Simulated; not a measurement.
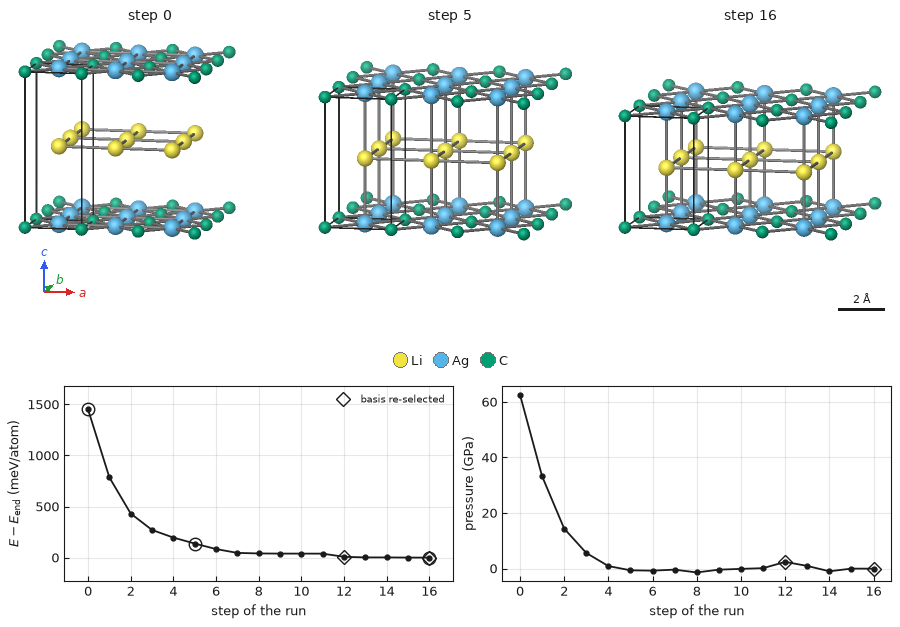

Frames of a relaxation of solid LiAgC (a generated structure, set up in Cmmm) (coarse preliminary run), marked on the history of the run. A ball-and-stick model of the cell of the calculation, repeated 3 × 3 × 1 with one cell outlined, seen slightly off an axis.

Method: DFT PBE, scalar-relativistic, plane waves, PAW.

Input file:
```yaml
crystal:
  lattice:
    - [1.79960032, -1.84986898, 0.0]
    - [1.79960032, 1.84986898, 0.0]
    - [0.0, 0.0, 6.99939743]
  atoms:
    - { symbol: Li, position: [0.5, 0.5, 0.5] }
    - { symbol: Ag, position: [0.5, 0.5, 0.0] }
    - { symbol: C, position: [0.0, 0.0, 0.0] }
basis:
  ecutwfc: 420
kpoints:
  mp_grid: { grid: [6, 6, 4] }
hamiltonian:
  xc: pbe
scf:
  occupations: { method: gaussian, width: 0.1 }
  lower_state_search: "off"
output:
  forces: true
  stress: true
  eigenvalues: true
relax:
  adjacent_minimum: "off"
  f_tol: 0.04
  max_steps: 70
  cell: { stress_tol: 0.4 }
```

Run as
```bash
dft run input.yaml --threads 1 --pin off --max-ram 2560MiB --backend cpu --events-out ev --progress --plain --runs-dir out
```

**Describe the path.**

The atoms keep their places relative to the cell (all moves are under 0.005 Å). The drawn cell changes as follows: a = b 2.581 → 3.125 Å (+21.1 %), c 6.999 → 5.010 Å (−28.4 %), γ 91.6° → 90.4°; the volume changes by +5.0 %. Near-neighbour distances that change, for instance: Li1–Ag2 3.500 → 2.505 Å, Ag2–Ag2 2.581 → 3.125 Å, Li1–Li1 2.581 → 3.125 Å, Ag2–C3 1.800 → 2.203 Å. New bonds form: Li1–Ag2 (3.50 → 2.50 Å). The space group stays Cmmm (No. 65). Over 14 accepted moves (16 points after the start) the energy falls by 1451 meV per atom. All forces vanish by symmetry, so only the cell relaxes. Pressure: 62.62 GPa at the start and −0.06 GPa at the end. The SCF was repeated twice at an unchanged geometry on a basis and grid sized afresh for the cell, which shifted the energy by 30.8 meV per atom at most. Cost: 38 s on 1 thread of Arm Neoverse V1, on a shared host, peak memory 0.29 GiB. From step 0 to 5: volume +14.4 %, energy −1313 meV per atom. From step 5 to 16: volume −8.2 %, energy −138 meV per atom.

| step | E − E(0), meV/atom | pressure, GPa | volume, Å³/atom | note |
| --- | --- | --- | --- | --- |
| 0 | 0.00 | 62.62 | 15.534 |  |
| 1 | -665.38 | 33.25 | 16.969 |  |
| 2 | -1019.15 | 14.37 | 18.253 |  |
| 3 | -1179.84 | 5.60 | 18.580 |  |
| 4 | -1254.43 | 0.88 | 18.375 |  |
| 5 | -1312.70 | -0.65 | 17.776 |  |
| 6 | -1366.69 | -0.77 | 17.025 |  |
| 7 | -1404.37 | -0.41 | 16.227 |  |
| 8 | -1409.88 | -1.42 | 16.001 |  |
| 9 | -1411.29 | -0.42 | 15.851 |  |
| 10 | -1411.56 | -0.13 | 15.778 |  |
| 11 | -1411.73 | 0.12 | 15.720 |  |
| 12 | -1442.54 | 2.38 | 15.720 | same geometry, new basis |
| 13 | -1448.62 | 0.92 | 16.049 |  |
| 14 | -1448.78 | -1.00 | 16.490 |  |
| 15 | -1450.11 | -0.04 | 16.313 |  |
| 16 | -1450.72 | -0.06 | 16.313 | same geometry, new basis |

Limits of the set-up: the k-point mesh is coarse for a cell with partly filled bands.
